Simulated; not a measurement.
# The potential step between two gates: blue phosphorene bilayer, AB

Two oppositely charged gates put a neutral stack in a displacement field D. The voltage between them is D/ε₀ times an electrical distance, shorter than the real one because the stack screens.

Set-up. Plane waves with PAW datasets (the program's set soft_2), PBE-D3(BJ); isolated slab, charged sheets 5 Å from the outer atoms behind model barriers, atoms held. Voltages count from the uncharged case.

```tsv
run	D/ε₀ (V/nm)	step in an electron's potential, upper less lower gate (eV)
run 1	−1.810	−1.507
run 2	0.000	0.000
run 3	0.905	0.754
run 4	1.810	1.507
run 5	2.714	2.261
run 6	3.619	?
```

Q: Estimate the withheld value from the rows shown.

A least-squares line through the 5 rows shown has slope 0.8328 and intercept 0.0002; no row lies more than 0.001 eV off it. The size of the slope, 0.833 nm, is the electrical distance; the sheets are 1.582 nm apart, and screening reaches beyond the outer atoms. At 3.619 it gives 0.8328 × 3.619 + 0.0002 = 3.014 eV, beyond the rows fitted. Rounding and scatter of the rows alone allow about ±0.001 eV there.

The run itself gives 3.013 eV: a miss of −0.001 eV, or 0.0 % of the value. Screening stays linear to within 1 % over this range.

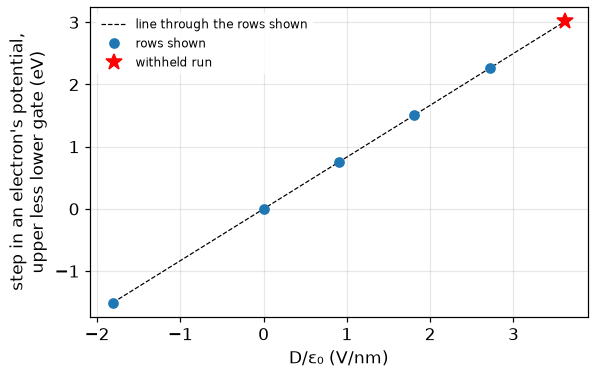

The fit and the withheld run.

**Limits.** The gates are model sheets, not atoms.

Wall times in the study that this comes from, which may hold more runs than are used here (PBE-D3(BJ), P, 4 atoms, cutoff 420 eV), all on 4 threads of Arm Neoverse V1, shared host:

| run | k-mesh | runs | wall time |
| --- | --- | --- | --- |
| cell relaxation | 12×12×1 | 1 | 12 s |
| SCF, bands and DOS | 54×54×1 | 3 | 55 to 69 s each |
| SCF and bands | 54×54×1 | 3 | 60 to 66 s each |

[Logs are printed without paths, hosts, clocks, repeated set-up lines and the standing remarks that a program may print on its own settings, such as how far it seeks lower states.]
